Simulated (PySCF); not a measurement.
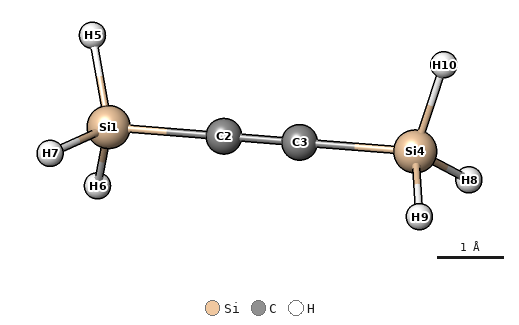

Figure 1. The input geometry (ball-and-stick view, seen at a tilt; atoms are numbered from 1 in the order of the input). Bond lengths as drawn: C–C 1.21 Å, C–Si 1.85 Å and H–Si 1.47 Å.

**C2H6Si2: geometry relaxation**

- system: C2H6Si2 (1070-76-4), SMILES [SiH3]C#C[SiH3]
- method: PBE0-D3(BJ)/def2-SVP geometry optimisation, gas phase (PySCF 2.14.0)

**Input**
```
{"job": {"xc": "PBE0", "basis": "def2-SVP", "d3": "d3bj", "grid": 1, "kind": "geom"}, "charge": 0, "multiplicity": 1}
Si     2.423737    -0.394023     0.207211
C      0.600806    -0.089917     0.253639
C     -0.594600     0.104803     0.276510
Si    -2.420149     0.395734     0.310711
H      2.692951    -1.667642     0.880679
H      2.839701    -0.452057    -1.196930
H      3.097573     0.708835     0.898354
H     -2.985839    -0.103179    -0.946424
H     -2.656041     1.836387     0.445099
H     -2.980374    -0.329633     1.454859
```

The first line tells a small driver script what to run in PySCF; the rest is the geometry in Å.

Hardware: 1 CPU thread, shared host.

Command:
```bash
OMP_NUM_THREADS=1 python <driver script> task.json out
```

**Log**
```
step   0  E = -658.15508605  max force = 0.030011
step   1  E = -658.15709289  max force = 0.001081
step   2  E = -658.15711115  max force = 0.000197
step   3  E = -658.15711145  max force = 0.000066
optimisation converged
```

**Trajectory as extended XYZ (Å, eV, eV/Å), 4 frames, from step=0 to step=3**
```
10
Properties=species:S:1:pos:R:3:forces:R:3 step=0 energy=-17909.31211
Si    2.4237   -0.3940    0.2072   -0.8751   0.1446   0.0173
C     0.6008   -0.0899    0.2536    1.5397  -0.2478  -0.0314
C    -0.5946    0.1048    0.2765   -1.5433   0.2516   0.0377
Si   -2.4202    0.3957    0.3107    0.8732  -0.1373  -0.0255
H     2.6930   -1.6676    0.8807    0.1685  -0.4203   0.2140
H     2.8397   -0.4521   -1.1969    0.2193  -0.0363  -0.4523
H     3.0976    0.7088    0.8983    0.2872   0.3416   0.2226
H    -2.9858   -0.1032   -0.9464   -0.2613  -0.1481  -0.3923
H    -2.6560    1.8364    0.4451   -0.1504   0.4665   0.0482
H    -2.9804   -0.3296    1.4549   -0.2577  -0.2146   0.3617
10
Properties=species:S:1:pos:R:3:forces:R:3 step=1 energy=-17909.36672
Si    2.4180   -0.3936    0.2108    0.0550  -0.0086  -0.0027
C     0.6071   -0.0930    0.2511   -0.0398   0.0021   0.0011
C    -0.6016    0.1042    0.2750    0.0386  -0.0062  -0.0057
Si   -2.4141    0.3967    0.3050   -0.0556   0.0065   0.0075
H     2.7273   -1.6847    0.8937   -0.0246   0.0212  -0.0060
H     2.8822   -0.4616   -1.2066   -0.0238   0.0056   0.0197
H     3.1269    0.7184    0.9104   -0.0286  -0.0111  -0.0089
H    -3.0230   -0.1028   -0.9633    0.0286   0.0046   0.0155
H    -2.6840    1.8585    0.4420    0.0231  -0.0224  -0.0039
H    -3.0194   -0.3278    1.4616    0.0269   0.0084  -0.0165
10
Properties=species:S:1:pos:R:3:forces:R:3 step=2 energy=-17909.36721
Si    2.4177   -0.3920    0.2143   -0.0017  -0.0028  -0.0025
C     0.6064   -0.0959    0.2491   -0.0101   0.0043   0.0023
C    -0.6019    0.1013    0.2715    0.0101  -0.0032  -0.0013
Si   -2.4137    0.3949    0.3019    0.0013   0.0001  -0.0010
H     2.7205   -1.6812    0.9008    0.0014   0.0039  -0.0010
H     2.8799   -0.4590   -1.2023    0.0017  -0.0005   0.0045
H     3.1164    0.7240    0.9151   -0.0026  -0.0020  -0.0011
H    -3.0163   -0.1060   -0.9674   -0.0001   0.0013   0.0037
H    -2.6758    1.8571    0.4371   -0.0002  -0.0036  -0.0007
H    -3.0136   -0.3293    1.4597    0.0002   0.0024  -0.0028
10
Properties=species:S:1:pos:R:3:forces:R:3 step=3 energy=-17909.36722
Si    2.4175   -0.3926    0.2187   -0.0015   0.0014  -0.0019
C     0.6062   -0.0966    0.2491    0.0014  -0.0019   0.0027
C    -0.6021    0.1002    0.2695   -0.0014   0.0011  -0.0034
Si   -2.4136    0.3953    0.2972    0.0015  -0.0014   0.0018
H     2.7202   -1.6803    0.9075   -0.0002  -0.0002   0.0015
H     2.8836   -0.4611   -1.1963    0.0017  -0.0004   0.0001
H     3.1133    0.7248    0.9198    0.0005   0.0005   0.0004
H    -3.0158   -0.1062   -0.9717   -0.0002  -0.0004  -0.0009
H    -2.6748    1.8575    0.4308   -0.0002   0.0009  -0.0006
H    -3.0151   -0.3271    1.4551   -0.0015   0.0005   0.0003
```

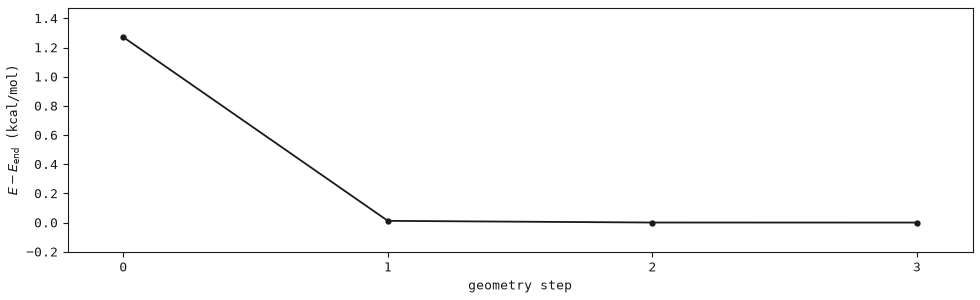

Figure 2. Progress of the relaxation, step by step (steps are counted from 0).

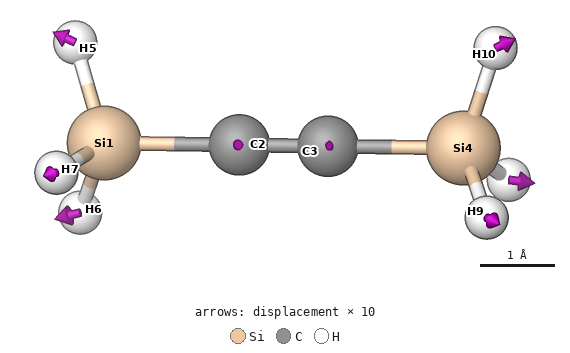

Figure 3. The starting structure with the displacements as pink arrows, magnified 10 times (ball-and-stick view, seen on its broad side). The two geometries are laid on each other by the best rigid fit. The energy falls by 1.27 kcal/mol in 3 geometry steps. Largest force component: 1.5 eV/Å at the start, 0.0034 eV/Å at the end. The largest move after the best rigid fit is that of H6, 0.040 Å. By element the largest moves are H 0.040 Å, C 0.012 Å, Si 0.007 Å. Among the contacts that change: Si1–H5 1.466 → 1.491 Å, C3–Si4 1.849 → 1.836 Å, C2–C3 1.211 → 1.224 Å. (Atoms are counted from 1 in the order of the input.)

**Results in brief**

```csv
quantity,value
outcome,converged
total energy,−658.157111 hartree
dipole moment,0.00 D
point group,D3
wall time,6.7 s
peak memory,0.38 GiB
```

Hardware used: one thread of Intel Xeon 6975P-C. The machine was shared with other jobs.
